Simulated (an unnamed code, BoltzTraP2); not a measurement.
# Band extrema and thermoelectric coefficients of MgH2 (invented, CdI2 type), part 2 of 3

How do electrons and holes move in MgH2 (invented, CdI2 type)? Find the band edges, their curvature and the transport coefficients against doping.

unnamed code; DFT LDA, scalar-relativistic, plane waves, PAW.

So far, gap on the ground-state mesh (eV): step 2 (a first look on a coarse mesh) 3.82; step 3 (relaxing cell and atoms) 3.66.

### 4. Relaxation

Gaps and masses hang on the geometry, which is therefore relaxed at this level first.

input.yaml reads:

```yaml
crystal:
  lattice:
    - [2.9713075658, -2.861e-07, 0.0]
    - [-1.4856535351, 2.5732279775, 0.0]
    - [0.0, 0.0, 4.19403114]
  atoms:
    - { symbol: Mg, position: [0.0, 0.0, 0.0] }
    - { symbol: H, position: [0.3333333333, 0.6666666667, 0.2203073298] }
    - { symbol: H, position: [0.6666666667, 0.3333333333, 0.7796926702] }
kpoints:
  mp_grid: { grid: [9, 9, 6] }
hamiltonian:
  xc: lda
scf:
  occupations: { method: gaussian, width: 0.02 }
output:
  forces: true
  stress: true
  eigenvalues: true
  write_density: true
  write_potential: true
  elf: true
  volumetric_format: npy
relax:
  adjacent_minimum: "off"
  f_tol: 0.005
  max_steps: 80
  cell: { stress_tol: 0.05 }
```

Started as:

```
$ dft run input.yaml --threads 2 --pin off --max-ram 5120MiB --backend cpu --events-out ev --progress --plain --runs-dir out
```

Numbers of over 12 decimals in the logs are rounded to 6 here.

The log of the run:

```text
[...]
Crystal: 3 atoms, lattice volume = 32.067 Å³
Basis set: ecut = 420 eV, 615 PW (Γ)
Bands: 10, of which v1, the nominal top of the filled ones, is band 6 counted from 1 (5 counted from 0)
Symmetry: 12 space group operations
[...]
k-points: 62 of 486
[...]
SCF iter   1: F=—  HF=-1933.263849 eV  |F-HF|=—  |Δ(HF+E_count)|=         —  Δρ=1.17e-2  dr2=2.93e-2  ethr=1.77e-3  ⟨swp⟩=6.0  Hψ=4229  notcnv=0
[...]
SCF iter   6: F=-1933.249880 eV  HF=-1933.249880 eV  |F-HF|=5.12e-8  |Δ(HF+E_count)|=   1.55e-7  Δρ=1.05e-5  dr2=7.32e-8  ethr=8.33e-10  ⟨swp⟩=7.6  Hψ=3138  notcnv=0
SCF 1 converged in 6 iterations: F = -1933.249880 eV  dr2 = 7.32e-8
[...]
relax step   1: F+E_penalty+E_count = -1933.24987996 eV  Δ(F+E_penalty+E_count) = +0.000e0 eV  max|allowed force component| = 3.785e-2 eV/Å  Δτ_max = 0.0000 Å  P = +0.088 GPa  Ω = 32.067 Å³  (6 SCF iters, dr2 threshold 1.00e-7 eV, accepted)
Crystal: 3 atoms, lattice volume = 31.829 Å³
[...]
SCF iter   4: F=-1933.249990 eV  HF=-1933.249990 eV  |F-HF|=5.92e-9  |Δ(HF+E_count)|=   8.69e-7  Δρ=5.88e-6  dr2=5.94e-9  ethr=1.69e-9  ⟨swp⟩=6.9  Hψ=3223  notcnv=0
SCF 2 converged in 4 iterations: F = -1933.249990 eV  dr2 = 5.94e-9
relax step   2: F+E_penalty+E_count = -1933.24998955 eV  Δ(F+E_penalty+E_count) = -1.096e-4 eV  max|allowed force component| = 3.742e-2 eV/Å  Δτ_max = 0.0230 Å  P = -0.043 GPa  Ω = 31.829 Å³  energy of the carried Pulay correction = +1.466e-4 eV  (4 SCF iters, dr2 threshold 2.03e-7 eV, rejected (line search))
Crystal: 3 atoms, lattice volume = 31.957 Å³
[...]
SCF iter   6: F=-1933.250371 eV  HF=-1933.250371 eV  |F-HF|=1.14e-12  |Δ(HF+E_count)|=  5.00e-12  Δρ=7.14e-8  dr2=1.53e-12  ethr=1.00e-12  ⟨swp⟩=5.5  Hψ=2145  notcnv=0
SCF 3 converged in 6 iterations: F = -1933.250371 eV  dr2 = 1.53e-12
relax step   3: F+E_penalty+E_count = -1933.25037116 eV  Δ(F+E_penalty+E_count) = -4.912e-4 eV  max|allowed force component| = 1.626e-3 eV/Å  Δτ_max = 0.0112 Å  P = +0.002 GPa  Ω = 31.957 Å³  energy of the carried Pulay correction = +6.784e-5 eV  (6 SCF iters, accepted)
[...]
SCF iter   1: F=—  HF=-1933.250301 eV  |F-HF|=—  |Δ(HF+E_count)|=         —  Δρ=8.34e-6  dr2=2.34e-9  ethr=7.18e-7  ⟨swp⟩=3.3  Hψ=5809  notcnv=0
eigensolver tolerance schedule: the retry pair's looser diagonalisation over-reported the residual by 36814.63 of it (diagonalisation noise at an unbounded share of the residual, at the tolerance the schedule requests for it); recorded, not acted on — ethr = c·dr2/N_el stays at c = 1.0e-1
[...]
SCF iter   2: F=—  HF=-1933.250302 eV  |F-HF|=—  |Δ(HF+E_count)|=   1.57e-7  Δρ=4.18e-6  dr2=5.45e-10  ethr=1.95e-11  ⟨swp⟩=2.6  Hψ=1086  notcnv=0
[...]
SCF iter   4: F=-1933.250302 eV  HF=-1933.250302 eV  |F-HF|=2.96e-12  |Δ(HF+E_count)|=  1.59e-12  Δρ=1.49e-7  dr2=2.84e-12  ethr=1.00e-12  ⟨swp⟩=5.1  Hψ=2119  notcnv=0
SCF 4 converged in 4 iterations: F = -1933.250302 eV  dr2 = 2.84e-12
relax step   4: F+E_penalty+E_count = -1933.25030158 eV  Δ(F+E_penalty+E_count) = +6.959e-5 eV  max|allowed force component| = 1.628e-3 eV/Å  Δτ_max = 0.0000 Å  P = +0.001 GPa  Ω = 31.957 Å³  stress off target by 6.63e-3 GPa  SCF on the basis re-selected at this cell (its energy is not comparable with the rows above)  (4 SCF iters)
[...]
SCF converged after 4 iterations
Free energy (F): -1933.250302 eV
[...]
Internal energy: -1933.250302 eV  (E = F + TS)
E sigma→0 (E₀):  -1933.250302 eV
Fermi energy:    3.275572 eV
[...]
--- Forces (eV/Å), atoms counted from 1 ---
  atom   1  Mg     0.00000000     0.00000000     0.00000000
  atom   2  H      0.00000000     0.00000000     0.00162790
  atom   3  H     -0.00000000    -0.00000000    -0.00162790
  max |Σ_I F_I| component: 5.78e-19 eV/Å
--- Stress (GPa, compression-positive) ---
        0.004701       0.000000      -0.000000
        0.000000       0.004701       0.000000
       -0.000000       0.000000      -0.006631
  P = ⅓ Tr σ = 0.0009 GPa (0.009 kbar)
--- Band table (eV; the first three rows and the last of 62) ---
[...]
--- Relaxed structure (3 steps of the walk, 2 accepted, 1 SCFs on fresh bases) ---
[...]
cell:  # Å, volume = 31.9568 Å³
    - [2.967287, -2.8573020653348e-7, -1.985427244768819e-19]
    - [-1.483643, 2.569746, 1.985427244768818e-19]
    - [-2.8024507875438946e-19, 1.6179960763892874e-19, 4.190963]
  atoms:
    - { symbol: Mg, position: [0, 0, 0] }
    - { symbol: H, position: [0.333333, 0.666667, 0.222968] }
    - { symbol: H, position: [0.666667, 0.333333, 0.777032] }
```

Run time: 2.7 s. Hardware: 2 threads of Arm Neoverse V2, shared host; peak memory 0.28 GiB; 5 s of CPU time.

Relaxation path:

| step | energy less that of the first step (eV) | largest force component (eV/Å) | pressure (GPa) | volume (Å³) |
| --- | --- | --- | --- | --- |
| 1 | 0.0000 | 0.0378 | 0.09 | 32.07 |
| 2 | -0.0001 | 0.0374 | -0.04 | 31.83 |
| 3 | -0.0005 | 0.0016 | 0.00 | 31.96 |
| 4* | -0.0004 | 0.0016 | 0.00 | 31.96 |

Relaxation steps marked * repeat the geometry before them on a plane-wave basis chosen anew for their cell, so energy and pressure can jump there. Relaxation step 2 was tried and not accepted.

The run keeps the 12 symmetry operations that it works with, so distortions that break them were not tested.

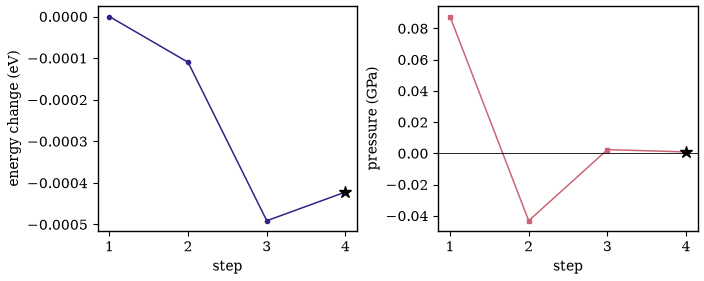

Energy and pressure along the relaxation. Stars mark steps on a basis chosen anew.

```
conventional cell, symmetrised  before  after  change
                         a (Å)   2.971  2.967  -0.1 %
                         b (Å)   2.971  2.967  -0.1 %
                         c (Å)   4.194  4.191  -0.1 %
              volume (Å³/atom)   10.69  10.65  -0.3 %
```

The atoms that moved most (Å, as changes of fractional coordinates times the final cell):

```csv
atom,dx,dy,dz,length
H3,0.000,0.000,-0.011,0.011
H2,0.000,0.000,0.011,0.011
```

Final coordinates:

```xyz
3
Lattice="2.9673 0.0000 0.0000 -1.4836 2.5697 0.0000 0.0000 0.0000 4.1910" Properties=species:S:1:pos:R:3 pbc="T T T"
Mg    0.0000    0.0000    0.0000
H     0.0000    1.7132    0.9344
H     1.4836    0.8566    3.2565
```

This step gave:

```
free energy                         : -1933.2503 eV
pressure                            : 9.23e-4 GPa
energy per atom                     : -644.4168 eV
volume per atom                     : 10.65 Å³
CBM k                               : 0, 0.4444, -0.3333
gap on the ground-state mesh        : 3.566 eV
direct gap on the ground-state mesh : 4.504 eV
```

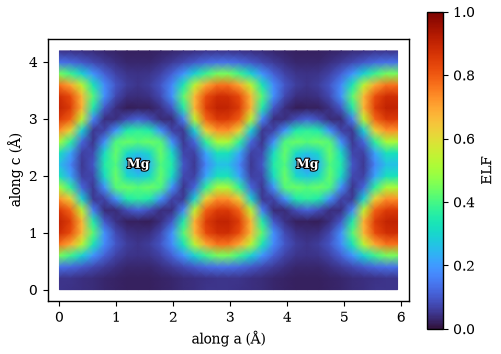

ELF in the ac plane at fractional y = 0.000, with atoms of Mg within 0.2 Å of it. It is the smooth field of the valence electrons, not physical close to the nuclei. The map starts off the cell's origin, so that atoms lie inside it.

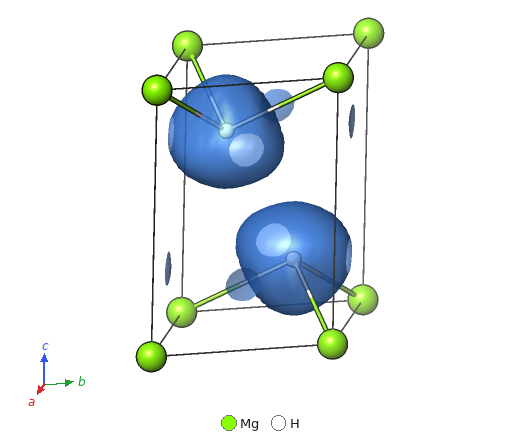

Surface of ELF = 0.85. Bonds to atoms that aren't drawn are left out.

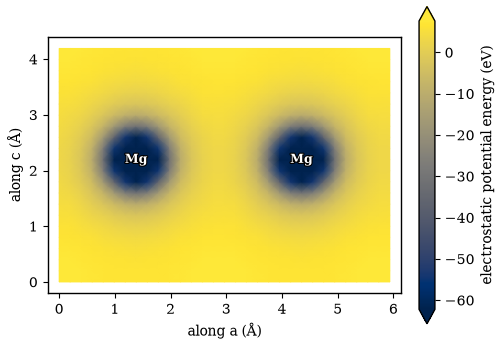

Electrostatic potential energy in the ac plane at fractional y = 0.000, with atoms of Mg within 0.2 Å of it. With pseudopotentials it is smooth inside the atoms' cores, unlike the true potential. The map starts off the cell's origin, so that atoms lie inside it.

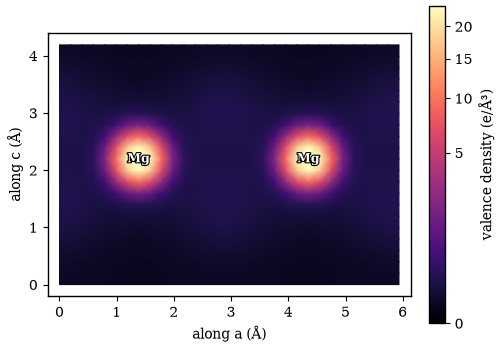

Valence density in the ac plane at fractional y = 0.000, with atoms of Mg within 0.2 Å of it. It is the smooth field of the valence electrons, not physical close to the nuclei. The map starts off the cell's origin, so that atoms lie inside it. The colour scale is stretched toward low values.

### 5. Tight relaxation

The runs that follow take small differences, which need a base closer to rest than an ordinary relaxation gives.

input.yaml reads:

```yaml
crystal:
  lattice:
    - [2.967286624, -2.857e-07, 0.0]
    - [-1.4836430645, 2.5697457395, 0.0]
    - [0.0, 0.0, 4.1909625729]
  atoms:
    - { symbol: Mg, position: [0.0, 0.0, 0.0] }
    - { symbol: H, position: [0.3333333333, 0.6666666667, 0.2229677045] }
    - { symbol: H, position: [0.6666666667, 0.3333333333, 0.7770322955] }
kpoints:
  mp_grid: { grid: [9, 9, 6] }
hamiltonian:
  xc: lda
scf:
  occupations: { method: fixed }
output:
  forces: true
  stress: true
  eigenvalues: true
relax:
  adjacent_minimum: "off"
  f_tol: 0.001
  max_steps: 60
  cell: { stress_tol: 0.01 }
```

The log of the run:

```text
[...]
Crystal: 3 atoms, lattice volume = 31.957 Å³
Basis set: ecut = 420 eV, 615 PW (Γ)
Bands: 10, of which v1, the nominal top of the filled ones, is band 6 counted from 1 (5 counted from 0)
Symmetry: 12 space group operations
[...]
k-points: 62 of 486
[...]
--- Relaxed structure (4 steps of the walk, 4 accepted, 1 SCFs on fresh bases) ---
[...]
cell:  # Å, volume = 31.9169 Å³
    - [2.967316, -2.85747007017208e-7, -3.591961244422432e-19]
    - [-1.483658, 2.569771, 1.1973203260497358e-19]
    - [-5.07324614212762e-19, 0, 4.185645]
  atoms:
    - { symbol: Mg, position: [0, 0, 0] }
    - { symbol: H, position: [0.333333, 0.666667, 0.223328] }
    - { symbol: H, position: [0.666667, 0.333333, 0.776672] }
[key lines of the parts left out:]
SCF converged after 5 iterations
Free energy (F): -1933.250301 eV
Fermi energy:    1.508157 eV
P = ⅓ Tr σ = -0.0020 GPa (-0.020 kbar)
```

It took 3.1 s on 2 threads; peak memory 0.27 GiB.

Step by step:

```csv
step,energy less that of the first step (eV),largest force component (eV/Å),pressure (GPa),volume (Å³)
1,0.0000,0.0014,0.00,31.96
2,0.0000,0.0011,-0.01,31.94
3,0.0000,0.0006,0.00,31.93
4,0.0000,0.0001,0.00,31.92
5*,0.0000,0.0001,0.00,31.92
```

Relaxation steps marked * repeat the geometry before them on a plane-wave basis chosen anew for their cell, so energy and pressure can jump there.

Forces are held to the 12 operations that the run works with; a distortion that breaks them can't arise in this run.

```csv
"conventional cell, symmetrised",before,after,change
a (Å),2.967,2.967,+0.0 %
b (Å),2.967,2.967,+0.0 %
c (Å),4.191,4.186,-0.1 %
volume (Å³/atom),10.65,10.64,-0.1 %
```

The relaxed structure:

```
Mg H
1.0
     2.96732    0.00000    0.00000
    -1.48366    2.56977    0.00000
     0.00000    0.00000    4.18564
Mg H
1 2
Cartesian
  0.0000 0.0000 0.0000
  0.0000 1.7132 0.9348
  1.4837 0.8566 3.2509
```

This step gave:

| Item | Value |
| --- | --- |
| pressure | -0.002024 GPa |
| volume per atom | 10.64 Å³ |
| gap on the ground-state mesh | 3.558 eV |
| direct gap on the ground-state mesh | 4.502 eV |

### 6. Bands over the whole zone

Transport needs the bands over the whole zone. They are solved at fixed density on 18×18×10 points, with empty bands.

input.yaml reads:

```yaml
crystal:
  lattice:
    - [2.9673158605, -2.857e-07, 0.0]
    - [-1.4836576828, 2.5697710591, 0.0]
    - [0.0, 0.0, 4.1856447903]
  atoms:
    - { symbol: Mg, position: [0.0, 0.0, 0.0] }
    - { symbol: H, position: [0.3333333333, 0.6666666667, 0.2233277338] }
    - { symbol: H, position: [0.6666666667, 0.3333333333, 0.7766722662] }
kpoints:
  mp_grid: { grid: [9, 9, 6] }
  band_path:
    path:
      - [[0.0, 0.0, 0.0], [0.5, 0.0, 0.0], [0.33333333, 0.33333333, 0.0], [0.0, 0.0, 0.0], [0.0, 0.0, 0.5], [0.5, 0.0, 0.5], [0.33333333, 0.33333333, 0.5], [0.0, 0.0, 0.5]]
      - [[0.5, 0.0, 0.5], [0.5, 0.0, 0.0]]
      - [[0.33333333, 0.33333333, 0.5], [0.33333333, 0.33333333, 0.0]]
    npoints: 8
hamiltonian:
  xc: lda
scf:
  occupations: { method: gaussian, width: 0.01 }
  n_extra_bands: 9
output:
  eigenvalues: true
  boltztrap: { nscf_kmesh: [18, 18, 10] }
checkpoint:
  read: start.run
  write: ck
  compress: false
  write_wavefunctions: false
  write_every: 100000
```

The log of the run:

```text
[...]
Crystal: 3 atoms, lattice volume = 31.917 Å³
Basis set: ecut = 420 eV, 613 PW (Γ)
Bands: 15, of which v1, the nominal top of the filled ones, is band 6 counted from 1 (5 counted from 0)
Symmetry: 12 space group operations
[...]
k-points: 62 of 486
[...]
SCF iter   2: F=-1933.250301 eV  HF=-1933.250301 eV  |F-HF|=4.34e-11  |Δ(HF+E_count)|=   1.57e-8  Δρ=3.78e-7  dr2=2.58e-11  ethr=1.00e-12  ⟨swp⟩=5.2  Hψ=3449  notcnv=0
SCF 1 converged in 2 iterations: F = -1933.250301 eV  dr2 = 2.58e-11
[...]
NSCF: frozen V_eff on 75 k-points
[...]
SCF converged after 2 iterations
Free energy (F): -1933.250301 eV
[...]
Internal energy: -1933.250301 eV  (E = F + TS)
E sigma→0 (E₀):  -1933.250301 eV
Fermi energy:    3.287079 eV
[...]
--- Band table (eV; the first three rows and the last of 62) ---
  k-point 0: bands = [... 2 lower, -38.9512, -38.9512, -5.2383, 0.8943, 6.5871, 14.4986, 16.1258, 16.1258, ... 5 higher]
  k-point 1: bands = [... 2 lower, -38.9512, -38.9512, -5.0712, 0.1651, 7.6808, 14.6021, 16.2219, 16.2219, ... 5 higher]
  k-point 2: bands = [... 2 lower, -38.9512, -38.9512, -4.6435, -1.0669, 9.9673, 14.4298, 16.1982, 16.4349, ... 5 higher]
  k-point 61: bands = [... 2 lower, -38.9931, -38.9931, 0.3406, 0.3406, 6.9057, 6.9057, 7.3386, 8.0407, ... 5 higher]
```

Run time: 2.7 s. Hardware: 2 threads; peak memory 0.29 GiB.

The electronic bands at the labelled points (eV, zero at the Fermi level of the run; v1 is the highest filled band, c1 the lowest empty one):

| point | v2 | v1 | c1 | c2 | c3 | c4 |
| --- | --- | --- | --- | --- | --- | --- |
| Γ | -8.53 | -2.39 | 3.30 | 11.21 | 12.84 | 12.84 |
| M | -4.53 | -2.97 | 2.97 | 5.78 | 8.18 | 8.65 |
| K | -3.26 | -3.26 | 2.34 | 5.86 | 5.86 | 8.71 |
| Γ | -8.53 | -2.39 | 3.30 | 11.21 | 12.84 | 12.84 |
| A | -7.62 | -4.98 | 8.50 | 10.18 | 13.27 | 13.27 |
| L | -3.96 | -2.91 | 1.93 | 2.53 | 10.10 | 10.18 |
| H | -2.95 | -2.95 | 3.62 | 3.62 | 4.05 | 4.75 |
| A | -7.62 | -4.98 | 8.50 | 10.18 | 13.27 | 13.27 |
| jump to L | -3.96 | -2.91 | 1.93 | 2.53 | 10.10 | 10.18 |
| M | -4.53 | -2.97 | 2.97 | 5.78 | 8.18 | 8.65 |
| jump to H | -2.95 | -2.95 | 3.62 | 3.62 | 4.05 | 4.75 |
| K | -3.26 | -3.26 | 2.34 | 5.86 | 5.86 | 8.71 |

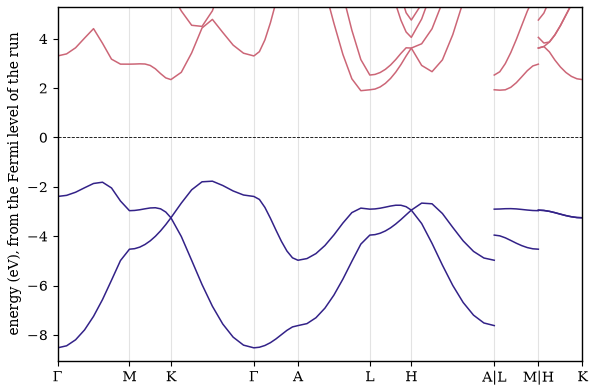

Electronic bands along the path; lines of filled and empty bands in two colours.

On this path the gap is indirect, 3.67 eV, with the valence top between K and Γ and the conduction bottom between A and L. The least direct gap is 4.76 eV.

### 7. Locating the extrema

An extremum need not lie on a mesh point. Small steps around each candidate give slope and curvature, and a Newton step moves towards the true extremum.

input.yaml, the sections that differ from step 6:

```yaml
kpoints:
  mp_grid: { grid: [9, 9, 6] }
output:
  eigenvalues: true
  eigenstates:
    kpoints:
      - [0.0, 0.444444444, -0.4]
      - [0.032075015, 0.42840694, -0.4]
      - [-3.0e-09, 0.472222224, -0.4]
      - [0.0, 0.444444444, -0.354755535]
      - [0.022680458, 0.452746072, -0.4]
      - [0.022680463, 0.41346236, -0.4]
      - [0.022680461, 0.433104216, -0.368007332]
      - [0.022680461, 0.433104216, -0.431992668]
      [... 30 more points cut here ...]
# crystal, hamiltonian, scf, checkpoint: as in step 6
```

The log of the run:

```text
[...]
Crystal: 3 atoms, lattice volume = 31.917 Å³
Basis set: ecut = 420 eV, 613 PW (Γ)
Bands: 15, of which v1, the nominal top of the filled ones, is band 6 counted from 1 (5 counted from 0)
Symmetry: 12 space group operations
[...]
k-points: 62 of 486
[...]
SCF iter   2: F=-1933.250301 eV  HF=-1933.250301 eV  |F-HF|=4.34e-11  |Δ(HF+E_count)|=   1.57e-8  Δρ=3.78e-7  dr2=2.58e-11  ethr=1.00e-12  ⟨swp⟩=5.2  Hψ=3449  notcnv=0
SCF 1 converged in 2 iterations: F = -1933.250301 eV  dr2 = 2.58e-11
[...]
SCF converged after 2 iterations
Free energy (F): -1933.250301 eV
[...]
Internal energy: -1933.250301 eV  (E = F + TS)
E sigma→0 (E₀):  -1933.250301 eV
Fermi energy:    3.287079 eV
[...]
--- Band table (eV; the first three rows and the last of 62) ---
  k-point 0: bands = [... 2 lower, -38.9512, -38.9512, -5.2383, 0.8943, 6.5871, 14.4986, 16.1258, 16.1258, ... 5 higher]
  k-point 1: bands = [... 2 lower, -38.9512, -38.9512, -5.0712, 0.1651, 7.6808, 14.6021, 16.2219, 16.2219, ... 5 higher]
  k-point 2: bands = [... 2 lower, -38.9512, -38.9512, -4.6435, -1.0669, 9.9673, 14.4298, 16.1982, 16.4349, ... 5 higher]
  k-point 61: bands = [... 2 lower, -38.9931, -38.9931, 0.3406, 0.3406, 6.9057, 6.9057, 7.3386, 8.0407, ... 5 higher]
```

Run time: 0.94 s. Hardware: 2 threads; peak memory 0.25 GiB.

### 8. Locating the extrema

input.yaml, the sections that differ from step 7:

```yaml
output:
  eigenvalues: true
  eigenstates:
    kpoints:
      - [0.0, 0.446447472, -0.387084743]
      - [0.010691672, 0.441101637, -0.387084743]
      - [-1.0e-09, 0.455706732, -0.387084743]
      - [0.0, 0.446447472, -0.372003255]
      - [0.007560153, 0.449214681, -0.387084743]
      - [0.007560154, 0.43612011, -0.387084743]
      - [0.007560154, 0.442667396, -0.376420521]
      - [0.007560154, 0.442667396, -0.397748966]
      [... 30 more points cut here ...]
# crystal, kpoints, hamiltonian, scf, checkpoint: as in step 7
```

The log of the run:

```text
[...]
Crystal: 3 atoms, lattice volume = 31.917 Å³
Basis set: ecut = 420 eV, 613 PW (Γ)
Bands: 15, of which v1, the nominal top of the filled ones, is band 6 counted from 1 (5 counted from 0)
Symmetry: 12 space group operations
[...]
k-points: 62 of 486
[...]
--- Band table (eV; the first three rows and the last of 62) ---
  k-point 0: bands = [... 2 lower, -38.9512, -38.9512, -5.2383, 0.8943, 6.5871, 14.4986, 16.1258, 16.1258, ... 5 higher]
  k-point 1: bands = [... 2 lower, -38.9512, -38.9512, -5.0712, 0.1651, 7.6808, 14.6021, 16.2219, 16.2219, ... 5 higher]
  k-point 2: bands = [... 2 lower, -38.9512, -38.9512, -4.6435, -1.0669, 9.9673, 14.4298, 16.1982, 16.4349, ... 5 higher]
  k-point 61: bands = [... 2 lower, -38.9931, -38.9931, 0.3406, 0.3406, 6.9057, 6.9057, 7.3386, 8.0407, ... 5 higher]
[key lines of the parts left out:]
SCF converged after 2 iterations
Free energy (F): -1933.250301 eV
Fermi energy:    3.287079 eV
```

It took 0.94 s on 2 threads; peak memory 0.25 GiB; 1.6 s of CPU time.

(Part 2 of 3 ends here.)

[Launcher and loader lines and one remark on files are left out of these logs.]

[Logs are printed without paths, hosts, clocks, repeated set-up lines and the standing remarks that a program may print on its own settings, such as how far it seeks lower states.]

[Hosts, paths, dates, database ids (printed as entryN), source tags and the programs' standing remarks are cut or masked in the printed files.]
